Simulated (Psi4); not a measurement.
**HF/STO-3G run of C2H5S− (SMILES [CH2-]SC)**

Aim: the vertical ionisation energy of C2H5S− at HF/STO-3G, from 2 runs. The job is set up through a QCSchema input.

The results are computed with Psi4 1.11.

## Step 1: The molecule

C2H5S−: 8 atoms, total charge -1, spin state singlet. SMILES: `[CH2-]SC`. The shape is that of a GFN2-xTB optimisation. This is one conformer, not always the lowest.

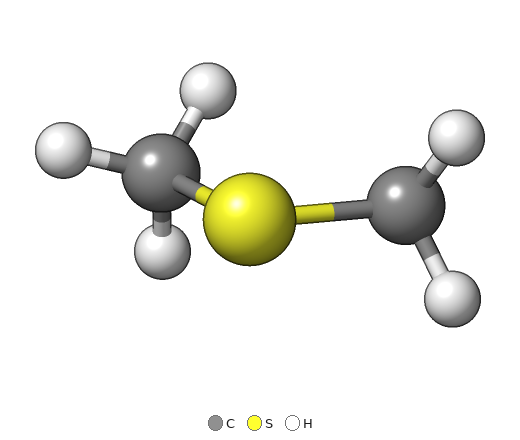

Viewed from a chosen angle; carbon grey, sulfur yellow, hydrogen white.

## Step 2: Energy and forces at HF/STO-3G

Input file input.json:

```json
{
  "schema_name": "qcschema_input",
  "schema_version": 1,
  "molecule": {
    "schema_name": "qcschema_molecule",
    "schema_version": 2,
    "symbols": ["C", "S", "C", "H", "H", "H", "H", "H"],
    "geometry": [-1.94605886, 1.7608468, -1.04346897, 0.94743309, 0.3001263, -1.77435834, 1.43626744, -1.51618396, 1.21375219, -3.33746421, 1.18585983, -2.49903052, -1.67140607, 3.82790483, -1.23291402, 0.97018539, -0.28355341, 2.78968929, 3.40343454, -2.11360198, 1.31107309, 0.19760866, -3.16139842, 1.23523838],
    "molecular_charge": -1,
    "molecular_multiplicity": 1,
    "fix_symmetry": "c1"
  },
  "driver": "gradient",
  "model": {
    "method": "scf",
    "basis": "STO-3G"
  },
  "keywords": {
    "puream": true,
    "e_convergence": 1e-09,
    "d_convergence": 1e-08,
    "scf_type": "pk",
    "scf_properties": ["DIPOLE", "WIBERG_LOWDIN_INDICES", "LOWDIN_CHARGES"]
  }
}
```

Launch:

```sh
$ psi4 --qcschema input.json -n 1 --memory 1600MB
```

stdout:

```text
[...]
                   'protocols': {'error_correction': {'default_policy': True, 'policies': None},
                                 'native_files': 'none',
[...]
  Running in c1 symmetry.
[...]
  Nuclear repulsion =  101.903581531182866
[...]
  Multiplicity = 1
[...]
  Nalpha       = 17
  Nbeta        = 17
[...]
    Number of basis functions: 24
[...]
   @RHF iter   1:  -470.56824652186066   -2.27767e+00   1.02931e-02 ADIIS/DIIS
[...]
   @RHF iter  10:  -470.62616420751277   -6.53699e-12   8.58203e-09 DIIS
[...]
    Orbital Energies [Eh]
    ---------------------
    Doubly Occupied:
       1A    -90.414160     2A    -10.796228     3A    -10.510080
       4A     -8.327099     5A     -5.959540     6A     -5.957355
       7A     -5.955377     8A     -0.721153     9A     -0.588500
      10A     -0.416140    11A     -0.324839    12A     -0.320731
      13A     -0.171337    14A     -0.143632    15A     -0.079594
      16A      0.030530    17A      0.127869
[...]
  @RHF Final Energy:  -470.62616420751277
   => Energetics <=
    Nuclear Repulsion Energy =            101.9035815311828657
    One-Electron Energy =                -864.0047568729012255
    Two-Electron Energy =                 291.4750111342055447
    Total Energy =                       -470.6261642075127725
[...]
 Multipole Moments:
 ------------------------------------------------------------------------------------
     Multipole            Electronic (a.u.)      Nuclear  (a.u.)        Total (a.u.)
 ------------------------------------------------------------------------------------
 L = 1.  Multiply by 2.5417464519 to convert [e a0] to [Debye]
 Dipole X            :          2.6419746           -1.1741793            1.4677953
 Dipole Y            :         -0.1227537           -0.7559710           -0.8787246
 Dipole Z            :         -3.0296988            2.9407018           -0.0889970
 Magnitude           :                                                    1.7130384
[...]
  -Total Gradient:
     Atom            X                  Y                   Z
    ------   -----------------  -----------------  -----------------
       1        0.034586856028    -0.014255718482    -0.015072266149
       2       -0.027761754566     0.023438871259    -0.011693381211
       3        0.005470323977    -0.021096067051     0.037136436356
       4       -0.008551237657    -0.008285084362     0.000271683619
       5        0.002105012932     0.008324422841     0.008103066598
       6       -0.003255578377     0.007832334284    -0.003880391256
       7        0.002571212203     0.003813465268    -0.007469498828
       8       -0.005164834542     0.000227776242    -0.007395649132
[...]
```

The result, in JSON:

```text
{
 "driver": "gradient",
 "model": {
  "method": "scf",
  "basis": "STO-3G"
 },
 "success": true,
 "return_result": [0.03458685602794157, -0.014255718481740426, -0.015072266148977276, -0.027761754565666708, 0.023438871259270824, -0.011693381210601844, 0.005470323976890193, -0.021096067051151038, 0.037136436356187214, -0.00855123765709001, -0.008285084361589784, 0.0002716836188716154, 0.0021050129324529723, 0.008324422840934154, 0.008103066597816809, -0.0032555783769684238, 0.007832334284157694, -0.0038803912556938658, 0.002571212202784945, 0.0038134652684024134, -0.007469498828214457, -0.005164834541739771, 0.0002277762417094431, -0.007395649132039472],
 "properties": {
  "calcinfo_nbasis": 24,
  "calcinfo_nmo": 24,
  "calcinfo_nalpha": 17,
  "calcinfo_nbeta": 17,
  "calcinfo_natom": 8,
  "nuclear_repulsion_energy": 101.90358153118287,
  "return_energy": -470.6261642075128,
  "return_gradient": [0.03458685602794157, -0.014255718481740426, -0.015072266148977276, -0.027761754565666708, 0.023438871259270824, -0.011693381210601844, 0.005470323976890193, -0.021096067051151038, 0.037136436356187214, -0.00855123765709001, -0.008285084361589784, 0.0002716836188716154, 0.0021050129324529723, 0.008324422840934154, 0.008103066597816809, -0.0032555783769684238, 0.007832334284157694, -0.0038803912556938658, 0.002571212202784945, 0.0038134652684024134, -0.007469498828214457, -0.005164834541739771, 0.0002277762417094431, -0.007395649132039472],
  "scf_one_electron_energy": -864.0047568729012,
  "scf_two_electron_energy": 291.47501113420554,
  "scf_dipole_moment": [1.4677953387143456, -0.8787246295663191, -0.0889970368670312],
  "scf_total_energy": -470.6261642075128,
  "scf_total_gradient": [0.03458685602794157, -0.014255718481740426, -0.015072266148977276, -0.027761754565666708, 0.023438871259270824, -0.011693381210601844, 0.005470323976890193, -0.021096067051151038, 0.037136436356187214, -0.00855123765709001, -0.008285084361589784, 0.0002716836188716154, 0.0021050129324529723, 0.008324422840934154, 0.008103066597816809, -0.0032555783769684238, 0.007832334284157694, -0.0038803912556938658, 0.002571212202784945, 0.0038134652684024134, -0.007469498828214457, -0.005164834541739771, 0.0002277762417094431, -0.007395649132039472],
  "scf_iterations": 10
 }
}
```

It took 2.6 s on 1 thread of Intel Xeon 6975P-C (Granite Rapids), shared host; peak memory 0.18 GiB.

## Step 3: Doublet neutral C2H5S, same level

Input file input.json:

```json
{
  "schema_name": "qcschema_input",
  "schema_version": 1,
  "molecule": {
    "schema_name": "qcschema_molecule",
    "schema_version": 2,
    "symbols": ["C", "S", "C", "H", "H", "H", "H", "H"],
    "geometry": [-1.94605886, 1.7608468, -1.04346897, 0.94743309, 0.3001263, -1.77435834, 1.43626744, -1.51618396, 1.21375219, -3.33746421, 1.18585983, -2.49903052, -1.67140607, 3.82790483, -1.23291402, 0.97018539, -0.28355341, 2.78968929, 3.40343454, -2.11360198, 1.31107309, 0.19760866, -3.16139842, 1.23523838],
    "molecular_charge": 0,
    "molecular_multiplicity": 2,
    "fix_symmetry": "c1"
  },
  "driver": "gradient",
  "model": {
    "method": "scf",
    "basis": "STO-3G"
  },
  "keywords": {
    "reference": "uhf",
    "puream": true,
    "e_convergence": 1e-09,
    "d_convergence": 1e-08,
    "scf_type": "pk",
    "maxiter": 200,
    "scf_properties": ["DIPOLE", "LOWDIN_CHARGES", "QUADRUPOLE"]
  }
}
```

Launch:

```sh
$ psi4 --qcschema input.json -n 1 --memory 1600MB
```

stdout, shortened:

```text
[...]
  Running in c1 symmetry.
[...]
  Nuclear repulsion =  101.903581531182866
[...]
  Multiplicity = 2
[...]
  Nalpha       = 17
  Nbeta        = 16
[...]
    Number of basis functions: 24
[...]
   @UHF iter   1:  -470.78043292483721   -2.48986e+00   8.07004e-03 DIIS/ADIIS
[...]
   @UHF iter  14:  -470.82119001719133   -2.04636e-12   6.80790e-09 DIIS
[...]
   @S^2 Observed:                7.612344371E-01
[...]
  @UHF Final Energy:  -470.82119001719133
   => Energetics <=
    Nuclear Repulsion Energy =            101.9035815311828657
    One-Electron Energy =                -854.1213766352148014
    Two-Electron Energy =                 281.3966050868405659
    Total Energy =                       -470.8211900171913271
  UHF NO Occupations:
  HONO-2 :   15  A 1.9984176
  HONO-1 :   16  A 1.9980711
[...]
 Multipole Moments:
 ------------------------------------------------------------------------------------
     Multipole            Electronic (a.u.)      Nuclear  (a.u.)        Total (a.u.)
 ------------------------------------------------------------------------------------
 L = 1.  Multiply by 2.5417464519 to convert [e a0] to [Debye]
 Dipole X            :          1.0508783           -1.1741793           -0.1233010
 Dipole Y            :          0.7284459           -0.7559710           -0.0275251
 Dipole Z            :         -2.7244525            2.9407018            0.2162492
 Magnitude           :                                                    0.2504486
 L = 2.  Multiply by 1.3450342976 to convert [e a0^2] to [Debye ang]
 Quadrupole XX       :        -89.9593465           71.8781854          -18.0811611
 Quadrupole XY       :         49.0740400          -49.5220721           -0.4480320
[...]
  -Total Gradient:
     Atom            X                  Y                   Z
    ------   -----------------  -----------------  -----------------
       1        0.002410980287    -0.027791864451     0.056580340735
       2       -0.029911833081     0.036499631713    -0.037136585384
       3        0.010304113501    -0.021235714458     0.036034085384
       4        0.006887439133    -0.001132083613    -0.026110155725
       5        0.014180423840     0.010222196148    -0.020446710965
       6       -0.004206911001     0.005246731752    -0.003418510065
       7        0.004340283061    -0.000879049442    -0.001870373427
       8       -0.004004495741    -0.000929847649    -0.003632090556
[...]
```

The result, in JSON:

```text
{
 "driver": "gradient",
 "model": {
  "method": "scf",
  "basis": "STO-3G"
 },
 "success": true,
 "return_result": [0.0024109802871439684, -0.027791864450817244, 0.05658034073521212, -0.029911833081219558, 0.03649963171261728, -0.03713658538364489, 0.010304113501425918, -0.02123571445752031, 0.03603408538362046, 0.006887439132775147, -0.001132083612888371, -0.026110155724654027, 0.014180423839559662, 0.010222196147812113, -0.020446710964752354, -0.004206911000877084, 0.0052467317518667955, -0.003418510065218372, 0.004340283060692618, -0.0008790494421656303, -0.001870373427438874, -0.00400449574088485, -0.0009298476489426055, -0.0036320905557856043],
 "properties": {
  "calcinfo_nbasis": 24,
  "calcinfo_nmo": 24,
  "calcinfo_nalpha": 17,
  "calcinfo_nbeta": 16,
  "calcinfo_natom": 8,
  "nuclear_repulsion_energy": 101.90358153118287,
  "return_energy": -470.8211900171913,
  "return_gradient": [0.0024109802871439684, -0.027791864450817244, 0.05658034073521212, -0.029911833081219558, 0.03649963171261728, -0.03713658538364489, 0.010304113501425918, -0.02123571445752031, 0.03603408538362046, 0.006887439132775147, -0.001132083612888371, -0.026110155724654027, 0.014180423839559662, 0.010222196147812113, -0.020446710964752354, -0.004206911000877084, 0.0052467317518667955, -0.003418510065218372, 0.004340283060692618, -0.0008790494421656303, -0.001870373427438874, -0.00400449574088485, -0.0009298476489426055, -0.0036320905557856043],
  "scf_one_electron_energy": -854.1213766352148,
  "scf_two_electron_energy": 281.39660508684057,
  "scf_dipole_moment": [-0.12330099421233864, -0.027525056257988734, 0.2162492358224526],
  "scf_total_energy": -470.8211900171913,
  "scf_total_gradient": [0.0024109802871439684, -0.027791864450817244, 0.05658034073521212, -0.029911833081219558, 0.03649963171261728, -0.03713658538364489, 0.010304113501425918, -0.02123571445752031, 0.03603408538362046, 0.006887439132775147, -0.001132083612888371, -0.026110155724654027, 0.014180423839559662, 0.010222196147812113, -0.020446710964752354, -0.004206911000877084, 0.0052467317518667955, -0.003418510065218372, 0.004340283060692618, -0.0008790494421656303, -0.001870373427438874, -0.00400449574088485, -0.0009298476489426055, -0.0036320905557856043],
  "scf_iterations": 14
 }
}
```

Wall time 2.2 s (1 thread of Intel Xeon 6975P-C (Granite Rapids), shared host); peak memory 0.18 GiB.

## Step 4: Results

At HF/STO-3G:

| quantity | value |
| --- | --- |
| singlet C2H5S−: total energy | -470.62616 Eh |
| singlet C2H5S−: HOMO energy | 3.48 eV |
| singlet C2H5S−: LUMO energy | 19.11 eV |
| singlet C2H5S−: HOMO–LUMO gap (to an unbound level, set by the basis) | 15.63 eV |
| singlet C2H5S−: largest force on an atom | 2.214 eV/Å |
| doublet neutral C2H5S: total energy | -470.82119 Eh |
| doublet neutral C2H5S: dipole moment | 0.64 D |
| doublet neutral C2H5S: HOMO energy (highest over α and β) | -6.57 eV |
| doublet neutral C2H5S: LUMO energy (lowest over α and β) | 7.10 eV |
| doublet neutral C2H5S: ⟨S²⟩ | 0.761 |
| doublet neutral C2H5S: largest force on an atom | 3.244 eV/Å |
| vertical detachment energy (to the doublet neutral) | -5.307 eV |

The species is unbound against losing an electron at this level, by 5.31 eV (−512 kJ/mol); missing correlation or diffuse functions can give that sign where the real anion is bound. The largest force (singlet C2H5S−) is 2.21 eV/Å: the shape isn't a stationary point for this species at this level. In a minimal basis such a difference can be off by several eV, whatever the method. The HOMO (singlet C2H5S−) lies at positive energy, 3.48 eV: the electron is unbound at this level or held by a compact basis; values depend on the basis.
